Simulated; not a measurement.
**C5H7N (2-methyl-1H-pyrrole) at B3LYP/6-31G(d) (spherical functions)**

What is the vertical ionisation energy of C5H7N (2-methyl-1H-pyrrole) at B3LYP/6-31G* (spherical functions)? 

The results are computed with an electronic-structure code.

40 further runs of the same task are left out: 40 set aside as unsound or not needed. Runs told in other sessions of the task aren't counted.

## Step 1: The molecule

The species is C5H7N (13 atoms), meant as a singlet with charge 0. SMILES: `Cc1ccc[nH]1`. Geometry: relaxed at PBE0-D4/def2-TZVP.

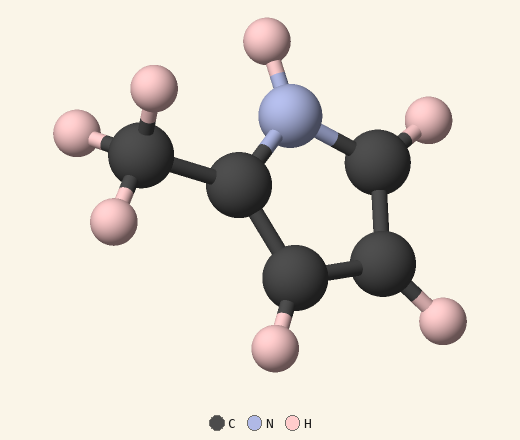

The structure, seen from a chosen angle (carbon dark grey, nitrogen light blue, hydrogen pink).

## Step 2: The energy at B3LYP/6-31G(d) (spherical functions)

run.yaml

```yaml
crystal:
  periodic: [false, false, false]
  atoms:
    - symbol: C
      position_ang: [-0.349910, -0.743020, 1.739150]
    - symbol: C
      position_ang: [-0.027810, -0.213960, 0.390360]
    - symbol: C
      position_ang: [0.946110, -0.570620, -0.509790]
    - symbol: C
      position_ang: [0.809510, 0.259290, -1.651460]
    - symbol: C
      position_ang: [-0.244690, 1.100250, -1.416530]
    - symbol: N
      position_ang: [-0.741230, 0.802960, -0.178710]
    - symbol: H
      position_ang: [0.342250, -1.545050, 1.995040]
    - symbol: H
      position_ang: [-1.364040, -1.152820, 1.788600]
    - symbol: H
      position_ang: [-0.265600, 0.026450, 2.513510]
    - symbol: H
      position_ang: [1.678550, -1.348750, -0.358060]
    - symbol: H
      position_ang: [1.415820, 0.241350, -2.543370]
    - symbol: H
      position_ang: [-0.678780, 1.878880, -2.022560]
    - symbol: H
      position_ang: [-1.520190, 1.265030, 0.253820]
basis:
  gaussian: {orbitals: 6-31G_st_-spherical.json}
accuracy: high
output: {orbitals: {seedname: orbitals}}
hamiltonian: {xc: {name: B3LYP}}
```

The basis set 6-31G* is read from a file made from the Basis Set Exchange's data (not shown).

On the command line:

```sh
$ dft run run.yaml --threads 1 --pin off --max-ram 3480MiB --events-out events.jsonl --progress --plain --runs-dir runs
```

Output:

```text
Warning: RAYON_NUM_THREADS=1 ignored (pool sized by the plan → 1); use --threads N
Functional definition: B3LYP
  name "B3LYP"
  parameter a0 = 0.2
  parameter ax = 0.72
  parameter ac = 0.81
  exchange = (1 - a0 - ax)*slater_x + ax*b88_x + a0*exact_x
  correlation = (1 - ac)*vwn_rpa_c + ac*lyp_c
2480 factors; integrals over basis functions are off by at most 2.8e-9 eV
mean field evaluation 1: about -6780.3003 eV, gradient 5.7e1 eV
mean field evaluation 2: about -6778.3828 eV, gradient 6.4e1 eV
mean field evaluation 4: about -6788.3951 eV, gradient 3.2e0 eV
mean field evaluation 8: about -6788.7127 eV, gradient 4.1e-1 eV
mean field evaluation 16: about -6788.7131 eV, gradient 1.0e-4 eV
mean field -6788.71306570 eV, -249.4806036094 hartree, gradient 6.8e-8 eV, S^2 0.000000; 0 other end points of the search recorded, 0 dependent functions left out
reference -6788.71310391 eV, -249.4806050138 hartree; 22, 22 occupied and 76, 76 virtual orbitals, 2480 factors
Total energy: -6788.71310391 eV, -249.4806050138 hartree
```

Wall time 12 s (1 thread of Arm Neoverse V1, shared host); peak memory 0.38 GiB.

## Step 3: The doublet cation, same level

job.yaml

```yaml
crystal:
  periodic: [false, false, false]
  atoms:
    - {symbol: C, position_ang: [-0.349910, -0.743020, 1.739150]}
    - {symbol: C, position_ang: [-0.027810, -0.213960, 0.390360]}
    - {symbol: C, position_ang: [0.946110, -0.570620, -0.509790]}
    - {symbol: C, position_ang: [0.809510, 0.259290, -1.651460]}
    - {symbol: C, position_ang: [-0.244690, 1.100250, -1.416530]}
    - {symbol: N, position_ang: [-0.741230, 0.802960, -0.178710]}
    - {symbol: H, position_ang: [0.342250, -1.545050, 1.995040]}
    - {symbol: H, position_ang: [-1.364040, -1.152820, 1.788600]}
    - {symbol: H, position_ang: [-0.265600, 0.026450, 2.513510]}
    - {symbol: H, position_ang: [1.678550, -1.348750, -0.358060]}
    - {symbol: H, position_ang: [1.415820, 0.241350, -2.543370]}
    - {symbol: H, position_ang: [-0.678780, 1.878880, -2.022560]}
    - {symbol: H, position_ang: [-1.520190, 1.265030, 0.253820]}
basis:
  gaussian: {orbitals: 6-31G_st_-spherical.json}
total_charge: 1
magnetization: {spin_polarized: true, initial_magnetization: 1}
hamiltonian: {xc: {name: B3LYP}}
accuracy: high
output: {orbitals: {seedname: orbitals}}
```

The basis set 6-31G* is read from a file made from the Basis Set Exchange's data (not shown).

On the command line:

```sh
$ dft run job.yaml --threads 1 --pin off --max-ram 3480MiB --events-out events.jsonl --progress --plain --runs-dir runs
```

Output:

```text
Warning: RAYON_NUM_THREADS=1 ignored (pool sized by the plan → 1); use --threads N
[... 7 set-up lines as earlier in the session ...]
2480 factors; integrals over basis functions are off by at most 2.8e-9 eV
mean field evaluation 1: about -6769.6365 eV, gradient 4.8e1 eV
mean field evaluation 2: about -6767.4617 eV, gradient 5.4e1 eV
mean field evaluation 4: about -6780.7955 eV, gradient 3.1e0 eV
mean field evaluation 8: about -6781.1379 eV, gradient 2.0e-1 eV
mean field evaluation 16: about -6781.1383 eV, gradient 2.9e-3 eV
mean field evaluation 32: about -6781.1383 eV, gradient 6.1e-8 eV
mean field -6781.13826879 eV, -249.2022349576 hartree, gradient 6.1e-8 eV, S^2 0.758670; 2 other end points of the search recorded, 0 dependent functions left out
reference -6781.13830484 eV, -249.2022362821 hartree; 22, 21 occupied and 76, 77 virtual orbitals, 2480 factors
Total energy: -6781.13830484 eV, -249.2022362821 hartree
```

Run time: 23 s. Hardware: 1 thread of Arm Neoverse V1, shared host; peak memory 0.53 GiB.

## Step 4: Summary of results

Level: B3LYP/6-31G* (spherical functions).

| quantity | value |
| --- | --- |
| singlet C5H7N: total energy | -249.48061 Eh |
| singlet C5H7N: HOMO energy | -5.23 eV |
| singlet C5H7N: LUMO energy | 1.46 eV |
| singlet C5H7N: HOMO–LUMO gap | 6.69 eV |
| doublet cation: total energy | -249.20224 Eh |
| doublet cation: HOMO energy (highest over α and β) | -12.61 eV |
| doublet cation: LUMO energy (lowest over α and β) | -9.91 eV |
| doublet cation: ⟨S²⟩ | 0.759 |
| vertical ionisation energy (to the doublet cation) | 7.575 eV |

What this shows: The vertical ionisation energy comes to 7.57 eV (731 kJ/mol). The negative HOMO energy of the first species, 5.23 eV, lies 2.34 eV below that difference.
